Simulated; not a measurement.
## Run report: C₂H₉BO, molecular dynamics (part 1 of 3)

System: C₂H₉BO.
Method: RKS B3LYP-D4/6-31G*.

It belongs to a series of runs on one base structure; here: dynamics from the highest image of the converged band. Figures and captions count atoms from 1; the log counts them from 0 in places.

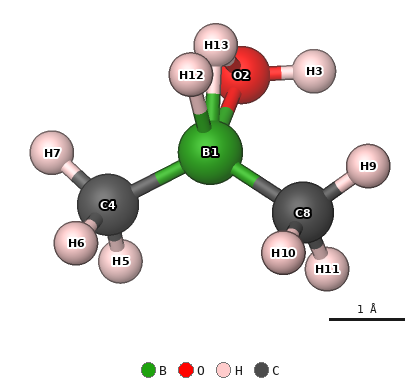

**Figure 1.** The starting structure (ball-and-stick view, seen at a tilt; atoms are numbered from 1 in the order of the input).

### Input file
```yaml
crystal:
  periodic: [false, false, false]
  atoms:
    - { symbol: B, position_ang: [-0.002783, 0.342399, -0.004278] }
    - { symbol: O, position_ang: [0.112952, -0.167727, 1.527798] }
    - { symbol: H, position_ang: [-0.760726, -0.490261, 1.807289] }
    - { symbol: C, position_ang: [1.382338, 0.158052, -0.747478] }
    - { symbol: H, position_ang: [1.533086, -0.904396, -0.985801] }
    - { symbol: H, position_ang: [1.412883, 0.708838, -1.696126] }
    - { symbol: H, position_ang: [2.239829, 0.480084, -0.145292] }
    - { symbol: C, position_ang: [-1.385743, -0.052438, -0.679928] }
    - { symbol: H, position_ang: [-2.267454, 0.163518, -0.060311] }
    - { symbol: H, position_ang: [-1.530248, 0.469451, -1.63406] }
    - { symbol: H, position_ang: [-1.398149, -1.128886, -0.904755] }
    - { symbol: H, position_ang: [-0.094127, 1.649788, 0.414099] }
    - { symbol: H, position_ang: [-0.030159, 1.052276, 1.242942] }
basis:
  gaussian: { orbitals: "6-31G*" }
hamiltonian:
  xc: b3lyp
  dispersion: d4
md:
  timestep: 0.5
  n_steps: 200
  ensemble: nve
  temperature: 100.0
  initial_velocities: maxwell_boltzmann
  seed: 2656
```

Run as:
```bash
dft run input.yaml --threads 1 --pin off --max-ram 2048MiB --backend cpu --events-out ev --progress --plain --runs-dir out
```

### Output
```
Engine: dft, aarch64-unknown-linux-gnu
Functional definition: B3LYP
  parameter a0 = 0.2
  parameter ax = 0.72
  parameter ac = 0.81
  exchange = (1 - a0 - ax)*slater_x + ax*b88_x + a0*exact_x
  correlation = (1 - ac)*vwn_rpa_c + ac*lyp_c
939 factors; integrals over basis functions are off by at most 6.4e-4 eV
mean field evaluation 1: about -4933.9228 eV, gradient 6.7e1 eV
mean field evaluation 2: about -4927.4067 eV, gradient 8.6e1 eV
mean field evaluation 4: about -4943.4042 eV, gradient 2.7e0 eV
mean field evaluation 8: about -4943.4224 eV, gradient 9.4e-2 eV
mean field evaluation 16: about -4943.4224 eV, gradient 3.7e-5 eV
mean field -4943.42242392 eV, -181.6674233071 hartree, gradient 3.7e-5 eV, S^2 0.000000; 0 other end points of the search recorded, 0 dependent functions left out
the calculation of the forces begins
reference -4943.42262374 eV, -181.6674306503 hartree; 17, 17 occupied and 61, 61 virtual orbitals, 939 factors
md step     0: t =     0.00 fs  T =   100.0 K  F+E_penalty+E_count = -4943.73389376 eV  E_kin = 0.142186 eV  conserved = -4943.59170776 eV  (24 SCF iters)
these checks for a lower state are left out or cut short: starts, cluster_reference, orbital_swaps, neighbouring_geometries, increment
939 factors; integrals over basis functions are off by at most 6.5e-4 eV
mean field -4943.41720010 eV, -181.6672313351 hartree, gradient 7.0e-5 eV, S^2 0.000000; 0 other end points of the search recorded, 0 dependent functions left out
the calculation of the forces begins
reference -4943.41739961 eV, -181.6672386669 hartree; 17, 17 occupied and 61, 61 virtual orbitals, 939 factors
md step     1: t =     0.50 fs  T =    96.4 K  F+E_penalty+E_count = -4943.72873370 eV  E_kin = 0.137135 eV  conserved = -4943.59159872 eV  (25 SCF iters, 3 dispersion substeps)
[... from here on the SCF iterations and repeated set-up lines of each step are left out, up to the last step ...]
md step     2: t =     1.00 fs  T =    86.9 K  F+E_penalty+E_count = -4943.71492702 eV  E_kin = 0.123618 eV  conserved = -4943.59130884 eV  (25 SCF iters, 3 dispersion substeps)
md step     3: t =     1.50 fs  T =    74.6 K  F+E_penalty+E_count = -4943.69701098 eV  E_kin = 0.106069 eV  conserved = -4943.59094196 eV  (25 SCF iters, 3 dispersion substeps)
md step     4: t =     2.00 fs  T =    63.4 K  F+E_penalty+E_count = -4943.68072209 eV  E_kin = 0.090094 eV  conserved = -4943.59062847 eV  (23 SCF iters, 3 dispersion substeps)
md step     5: t =     2.50 fs  T =    56.6 K  F+E_penalty+E_count = -4943.67095438 eV  E_kin = 0.080474 eV  conserved = -4943.59048027 eV  (22 SCF iters, 3 dispersion substeps)
md step     6: t =     3.00 fs  T =    55.9 K  F+E_penalty+E_count = -4943.67001900 eV  E_kin = 0.079472 eV  conserved = -4943.59054740 eV  (22 SCF iters, 3 dispersion substeps)
md step     7: t =     3.50 fs  T =    60.5 K  F+E_penalty+E_count = -4943.67687560 eV  E_kin = 0.086080 eV  conserved = -4943.59079514 eV  (23 SCF iters, 3 dispersion substeps)
md step     8: t =     4.00 fs  T =    67.9 K  F+E_penalty+E_count = -4943.68767853 eV  E_kin = 0.096563 eV  conserved = -4943.59111598 eV  (25 SCF iters, 3 dispersion substeps)
md step     9: t =     4.50 fs  T =    74.6 K  F+E_penalty+E_count = -4943.69744813 eV  E_kin = 0.106075 eV  conserved = -4943.59137319 eV  (25 SCF iters, 3 dispersion substeps)
md step    10: t =     5.00 fs  T =    77.9 K  F+E_penalty+E_count = -4943.70219425 eV  E_kin = 0.110737 eV  conserved = -4943.59145692 eV  (25 SCF iters, 3 dispersion substeps)
md step    11: t =     5.50 fs  T =    76.9 K  F+E_penalty+E_count = -4943.70061516 eV  E_kin = 0.109283 eV  conserved = -4943.59133245 eV  (25 SCF iters, 3 dispersion substeps)
md step    12: t =     6.00 fs  T =    72.8 K  F+E_penalty+E_count = -4943.69463242 eV  E_kin = 0.103575 eV  conserved = -4943.59105755 eV  (25 SCF iters, 3 dispersion substeps)
md step    13: t =     6.50 fs  T =    68.7 K  F+E_penalty+E_count = -4943.68850216 eV  E_kin = 0.097747 eV  conserved = -4943.59075541 eV  (25 SCF iters, 3 dispersion substeps)
md step    14: t =     7.00 fs  T =    67.8 K  F+E_penalty+E_count = -4943.68693924 eV  E_kin = 0.096392 eV  conserved = -4943.59054725 eV  (25 SCF iters, 3 dispersion substeps)
md step    15: t =     7.50 fs  T =    72.3 K  F+E_penalty+E_count = -4943.69326131 eV  E_kin = 0.102772 eV  conserved = -4943.59048955 eV  (25 SCF iters, 3 dispersion substeps)
md step    16: t =     8.00 fs  T =    82.9 K  F+E_penalty+E_count = -4943.70849502 eV  E_kin = 0.117934 eV  conserved = -4943.59056085 eV  (25 SCF iters, 3 dispersion substeps)
md step    17: t =     8.50 fs  T =    99.1 K  F+E_penalty+E_count = -4943.73166308 eV  E_kin = 0.140964 eV  conserved = -4943.59069933 eV  (24 SCF iters, 3 dispersion substeps)
md step    18: t =     9.00 fs  T =   119.5 K  F+E_penalty+E_count = -4943.76071934 eV  E_kin = 0.169870 eV  conserved = -4943.59084913 eV  (24 SCF iters, 3 dispersion substeps)
md step    19: t =     9.50 fs  T =   142.4 K  F+E_penalty+E_count = -4943.79344975 eV  E_kin = 0.202471 eV  conserved = -4943.59097850 eV  (26 SCF iters, 3 dispersion substeps)
md step    20: t =    10.00 fs  T =   166.7 K  F+E_penalty+E_count = -4943.82804954 eV  E_kin = 0.236981 eV  conserved = -4943.59106857 eV  (24 SCF iters, 3 dispersion substeps)
md step    21: t =    10.50 fs  T =   191.6 K  F+E_penalty+E_count = -4943.86350664 eV  E_kin = 0.272408 eV  conserved = -4943.59109830 eV  (24 SCF iters, 3 dispersion substeps)
md step    22: t =    11.00 fs  T =   217.2 K  F+E_penalty+E_count = -4943.89993974 eV  E_kin = 0.308890 eV  conserved = -4943.59105022 eV  (24 SCF iters, 3 dispersion substeps)
md step    23: t =    11.50 fs  T =   244.4 K  F+E_penalty+E_count = -4943.93843484 eV  E_kin = 0.347497 eV  conserved = -4943.59093813 eV  (24 SCF iters, 3 dispersion substeps)
md step    24: t =    12.00 fs  T =   274.0 K  F+E_penalty+E_count = -4943.98038860 eV  E_kin = 0.389609 eV  conserved = -4943.59077924 eV  (24 SCF iters, 3 dispersion substeps)
md step    25: t =    12.50 fs  T =   307.8 K  F+E_penalty+E_count = -4944.02833366 eV  E_kin = 0.437706 eV  conserved = -4943.59062728 eV  (24 SCF iters, 3 dispersion substeps)
md step    26: t =    13.00 fs  T =   347.9 K  F+E_penalty+E_count = -4944.08516075 eV  E_kin = 0.494596 eV  conserved = -4943.59056485 eV  (24 SCF iters, 3 dispersion substeps)
md step    27: t =    13.50 fs  T =   394.9 K  F+E_penalty+E_count = -4944.15215606 eV  E_kin = 0.561532 eV  conserved = -4943.59062356 eV  (24 SCF iters, 3 dispersion substeps)
md step    28: t =    14.00 fs  T =   448.6 K  F+E_penalty+E_count = -4944.22857304 eV  E_kin = 0.637807 eV  conserved = -4943.59076648 eV  (24 SCF iters, 3 dispersion substeps)
md step    29: t =    14.50 fs  T =   507.3 K  F+E_penalty+E_count = -4944.31230372 eV  E_kin = 0.721380 eV  conserved = -4943.59092344 eV  (24 SCF iters, 3 dispersion substeps)
md step    30: t =    15.00 fs  T =   569.6 K  F+E_penalty+E_count = -4944.40095607 eV  E_kin = 0.809904 eV  conserved = -4943.59105161 eV  (24 SCF iters, 3 dispersion substeps)
md step    31: t =    15.50 fs  T =   633.9 K  F+E_penalty+E_count = -4944.49252443 eV  E_kin = 0.901364 eV  conserved = -4943.59116029 eV  (24 SCF iters, 3 dispersion substeps)
md step    32: t =    16.00 fs  T =   699.1 K  F+E_penalty+E_count = -4944.58529773 eV  E_kin = 0.994017 eV  conserved = -4943.59128072 eV  (24 SCF iters, 3 dispersion substeps)
md step    33: t =    16.50 fs  T =   763.8 K  F+E_penalty+E_count = -4944.67743322 eV  E_kin = 1.086013 eV  conserved = -4943.59142019 eV  (24 SCF iters, 3 dispersion substeps)
md step    34: t =    17.00 fs  T =   826.6 K  F+E_penalty+E_count = -4944.76685814 eV  E_kin = 1.175304 eV  conserved = -4943.59155397 eV  (24 SCF iters, 3 dispersion substeps)
md step    35: t =    17.50 fs  T =   886.2 K  F+E_penalty+E_count = -4944.85166130 eV  E_kin = 1.260010 eV  conserved = -4943.59165102 eV  (24 SCF iters, 3 dispersion substeps)
md step    36: t =    18.00 fs  T =   941.7 K  F+E_penalty+E_count = -4944.93060210 eV  E_kin = 1.338906 eV  conserved = -4943.59169625 eV  (24 SCF iters, 3 dispersion substeps)
md step    37: t =    18.50 fs  T =   992.8 K  F+E_penalty+E_count = -4945.00337012 eV  E_kin = 1.411682 eV  conserved = -4943.59168816 eV  (24 SCF iters, 3 dispersion substeps)
md step    38: t =    19.00 fs  T =  1040.1 K  F+E_penalty+E_count = -4945.07056897 eV  E_kin = 1.478930 eV  conserved = -4943.59163947 eV  (24 SCF iters, 3 dispersion substeps)
md step    39: t =    19.50 fs  T =  1084.4 K  F+E_penalty+E_count = -4945.13341954 eV  E_kin = 1.541823 eV  conserved = -4943.59159673 eV  (24 SCF iters, 3 dispersion substeps)
md step    40: t =    20.00 fs  T =  1126.2 K  F+E_penalty+E_count = -4945.19293594 eV  E_kin = 1.601285 eV  conserved = -4943.59165045 eV  (24 SCF iters, 3 dispersion substeps)
md step    41: t =    20.50 fs  T =  1165.1 K  F+E_penalty+E_count = -4945.24852343 eV  E_kin = 1.656644 eV  conserved = -4943.59187937 eV  (25 SCF iters, 3 dispersion substeps)
md step    42: t =    21.00 fs  T =  1198.8 K  F+E_penalty+E_count = -4945.29685023 eV  E_kin = 1.704594 eV  conserved = -4943.59225659 eV  (24 SCF iters, 3 dispersion substeps)
md step    43: t =    21.50 fs  T =  1223.6 K  F+E_penalty+E_count = -4945.33235847 eV  E_kin = 1.739743 eV  conserved = -4943.59261507 eV  (24 SCF iters, 3 dispersion substeps)
md step    44: t =    22.00 fs  T =  1235.7 K  F+E_penalty+E_count = -4945.34980883 eV  E_kin = 1.757062 eV  conserved = -4943.59274677 eV  (24 SCF iters, 3 dispersion substeps)
md step    45: t =    22.50 fs  T =  1234.3 K  F+E_penalty+E_count = -4945.34746082 eV  E_kin = 1.754935 eV  conserved = -4943.59252615 eV  (25 SCF iters, 3 dispersion substeps)
md step    46: t =    23.00 fs  T =  1221.6 K  F+E_penalty+E_count = -4945.32897449 eV  E_kin = 1.736991 eV  conserved = -4943.59198330 eV  (24 SCF iters, 3 dispersion substeps)
md step    47: t =    23.50 fs  T =  1203.8 K  F+E_penalty+E_count = -4945.30293895 eV  E_kin = 1.711651 eV  conserved = -4943.59128822 eV  (24 SCF iters, 3 dispersion substeps)
md step    48: t =    24.00 fs  T =  1188.3 K  F+E_penalty+E_count = -4945.28021738 eV  E_kin = 1.689536 eV  conserved = -4943.59068126 eV  (24 SCF iters, 3 dispersion substeps)
md step    49: t =    24.50 fs  T =  1181.4 K  F+E_penalty+E_count = -4945.27019565 eV  E_kin = 1.679816 eV  conserved = -4943.59038001 eV  (24 SCF iters, 3 dispersion substeps)
md step    50: t =    25.00 fs  T =  1186.5 K  F+E_penalty+E_count = -4945.27747693 eV  E_kin = 1.687009 eV  conserved = -4943.59046835 eV  (24 SCF iters, 3 dispersion substeps)
md step    51: t =    25.50 fs  T =  1202.5 K  F+E_penalty+E_count = -4945.30064083 eV  E_kin = 1.709793 eV  conserved = -4943.59084779 eV  (24 SCF iters, 3 dispersion substeps)
md step    52: t =    26.00 fs  T =  1225.5 K  F+E_penalty+E_count = -4945.33376249 eV  E_kin = 1.742466 eV  conserved = -4943.59129680 eV  (24 SCF iters, 3 dispersion substeps)
md step    53: t =    26.50 fs  T =  1250.6 K  F+E_penalty+E_count = -4945.36979976 eV  E_kin = 1.778197 eV  conserved = -4943.59160247 eV  (24 SCF iters, 3 dispersion substeps)
md step    54: t =    27.00 fs  T =  1274.5 K  F+E_penalty+E_count = -4945.40383872 eV  E_kin = 1.812154 eV  conserved = -4943.59168489 eV  (24 SCF iters, 3 dispersion substeps)
md step    55: t =    27.50 fs  T =  1296.0 K  F+E_penalty+E_count = -4945.43436232 eV  E_kin = 1.842744 eV  conserved = -4943.59161834 eV  (24 SCF iters, 3 dispersion substeps)
md step    56: t =    28.00 fs  T =  1315.6 K  F+E_penalty+E_count = -4945.46216062 eV  E_kin = 1.870610 eV  conserved = -4943.59155101 eV  (24 SCF iters, 3 dispersion substeps)
md step    57: t =    28.50 fs  T =  1333.8 K  F+E_penalty+E_count = -4945.48812295 eV  E_kin = 1.896547 eV  conserved = -4943.59157600 eV  (24 SCF iters, 3 dispersion substeps)
md step    58: t =    29.00 fs  T =  1350.4 K  F+E_penalty+E_count = -4945.51180672 eV  E_kin = 1.920132 eV  conserved = -4943.59167444 eV  (24 SCF iters, 3 dispersion substeps)
md step    59: t =    29.50 fs  T =  1364.3 K  F+E_penalty+E_count = -4945.53163739 eV  E_kin = 1.939865 eV  conserved = -4943.59177220 eV  (28 SCF iters, 3 dispersion substeps)
md step    60: t =    30.00 fs  T =  1374.4 K  F+E_penalty+E_count = -4945.54596344 eV  E_kin = 1.954139 eV  conserved = -4943.59182401 eV  (24 SCF iters, 3 dispersion substeps)
md step    61: t =    30.50 fs  T =  1379.8 K  F+E_penalty+E_count = -4945.55376136 eV  E_kin = 1.961928 eV  conserved = -4943.59183352 eV  (24 SCF iters, 3 dispersion substeps)
md step    62: t =    31.00 fs  T =  1380.5 K  F+E_penalty+E_count = -4945.55464449 eV  E_kin = 1.962824 eV  conserved = -4943.59182066 eV  (26 SCF iters, 3 dispersion substeps)
md step    63: t =    31.50 fs  T =  1376.2 K  F+E_penalty+E_count = -4945.54859924 eV  E_kin = 1.956806 eV  conserved = -4943.59179331 eV  (24 SCF iters, 3 dispersion substeps)
md step    64: t =    32.00 fs  T =  1367.3 K  F+E_penalty+E_count = -4945.53586583 eV  E_kin = 1.944119 eV  conserved = -4943.59174648 eV  (24 SCF iters, 3 dispersion substeps)
md step    65: t =    32.50 fs  T =  1354.1 K  F+E_penalty+E_count = -4945.51698732 eV  E_kin = 1.925308 eV  conserved = -4943.59167951 eV  (24 SCF iters, 3 dispersion substeps)
md step    66: t =    33.00 fs  T =  1337.2 K  F+E_penalty+E_count = -4945.49283224 eV  E_kin = 1.901240 eV  conserved = -4943.59159193 eV  (25 SCF iters, 3 dispersion substeps)
md step    67: t =    33.50 fs  T =  1317.4 K  F+E_penalty+E_count = -4945.46464586 eV  E_kin = 1.873180 eV  conserved = -4943.59146570 eV  (24 SCF iters, 3 dispersion substeps)
md step    68: t =    34.00 fs  T =  1296.3 K  F+E_penalty+E_count = -4945.43436711 eV  E_kin = 1.843100 eV  conserved = -4943.59126667 eV  (24 SCF iters, 3 dispersion substeps)
md step    69: t =    34.50 fs  T =  1275.9 K  F+E_penalty+E_count = -4945.40511272 eV  E_kin = 1.814121 eV  conserved = -4943.59099207 eV  (24 SCF iters, 3 dispersion substeps)
md step    70: t =    35.00 fs  T =  1259.2 K  F+E_penalty+E_count = -4945.38110146 eV  E_kin = 1.790375 eV  conserved = -4943.59072645 eV  (24 SCF iters, 3 dispersion substeps)
md step    71: t =    35.50 fs  T =  1248.9 K  F+E_penalty+E_count = -4945.36635418 eV  E_kin = 1.775756 eV  conserved = -4943.59059863 eV  (24 SCF iters, 3 dispersion substeps)
md step    72: t =    36.00 fs  T =  1246.3 K  F+E_penalty+E_count = -4945.36280164 eV  E_kin = 1.772130 eV  conserved = -4943.59067201 eV  (25 SCF iters, 3 dispersion substeps)
md step    73: t =    36.50 fs  T =  1250.8 K  F+E_penalty+E_count = -4945.36936339 eV  E_kin = 1.778475 eV  conserved = -4943.59088861 eV  (24 SCF iters, 3 dispersion substeps)
md step    74: t =    37.00 fs  T =  1260.1 K  F+E_penalty+E_count = -4945.38279788 eV  E_kin = 1.791671 eV  conserved = -4943.59112640 eV  (28 SCF iters, 3 dispersion substeps)
md step    75: t =    37.50 fs  T =  1271.7 K  F+E_penalty+E_count = -4945.39950865 eV  E_kin = 1.808212 eV  conserved = -4943.59129621 eV  (28 SCF iters, 3 dispersion substeps)
md step    76: t =    38.00 fs  T =  1283.9 K  F+E_penalty+E_count = -4945.41690195 eV  E_kin = 1.825520 eV  conserved = -4943.59138242 eV  (28 SCF iters, 3 dispersion substeps)
md step    77: t =    38.50 fs  T =  1295.6 K  F+E_penalty+E_count = -4945.43364088 eV  E_kin = 1.842216 eV  conserved = -4943.59142475 eV  (27 SCF iters, 3 dispersion substeps)
md step    78: t =    39.00 fs  T =  1306.5 K  F+E_penalty+E_count = -4945.44906210 eV  E_kin = 1.857589 eV  conserved = -4943.59147291 eV  (24 SCF iters, 3 dispersion substeps)
md step    79: t =    39.50 fs  T =  1315.8 K  F+E_penalty+E_count = -4945.46243351 eV  E_kin = 1.870884 eV  conserved = -4943.59154953 eV  (25 SCF iters, 3 dispersion substeps)
md step    80: t =    40.00 fs  T =  1322.9 K  F+E_penalty+E_count = -4945.47262039 eV  E_kin = 1.880985 eV  conserved = -4943.59163550 eV  (24 SCF iters, 3 dispersion substeps)
md step    81: t =    40.50 fs  T =  1326.9 K  F+E_penalty+E_count = -4945.47838338 eV  E_kin = 1.886701 eV  conserved = -4943.59168235 eV  (24 SCF iters, 3 dispersion substeps)
md step    82: t =    41.00 fs  T =  1327.5 K  F+E_penalty+E_count = -4945.47912186 eV  E_kin = 1.887476 eV  conserved = -4943.59164586 eV  (24 SCF iters, 3 dispersion substeps)
md step    83: t =    41.50 fs  T =  1325.0 K  F+E_penalty+E_count = -4945.47550288 eV  E_kin = 1.883966 eV  conserved = -4943.59153720 eV  (25 SCF iters, 3 dispersion substeps)
md step    84: t =    42.00 fs  T =  1320.7 K  F+E_penalty+E_count = -4945.46923572 eV  E_kin = 1.877790 eV  conserved = -4943.59144565 eV  (24 SCF iters, 3 dispersion substeps)
md step    85: t =    42.50 fs  T =  1315.3 K  F+E_penalty+E_count = -4945.46169180 eV  E_kin = 1.870199 eV  conserved = -4943.59149246 eV  (24 SCF iters, 3 dispersion substeps)
md step    86: t =    43.00 fs  T =  1308.4 K  F+E_penalty+E_count = -4945.45211094 eV  E_kin = 1.860387 eV  conserved = -4943.59172394 eV  (24 SCF iters, 3 dispersion substeps)
md step    87: t =    43.50 fs  T =  1297.5 K  F+E_penalty+E_count = -4945.43696357 eV  E_kin = 1.844925 eV  conserved = -4943.59203884 eV  (24 SCF iters, 3 dispersion substeps)
```

The B3LYP-D4/6-31G* dynamics run behind this (13 atoms in its input) took 10 min of wall time on one thread of Arm Neoverse V1, with a peak memory of 0.15 GiB. The host was shared with other jobs. The program was a development build.
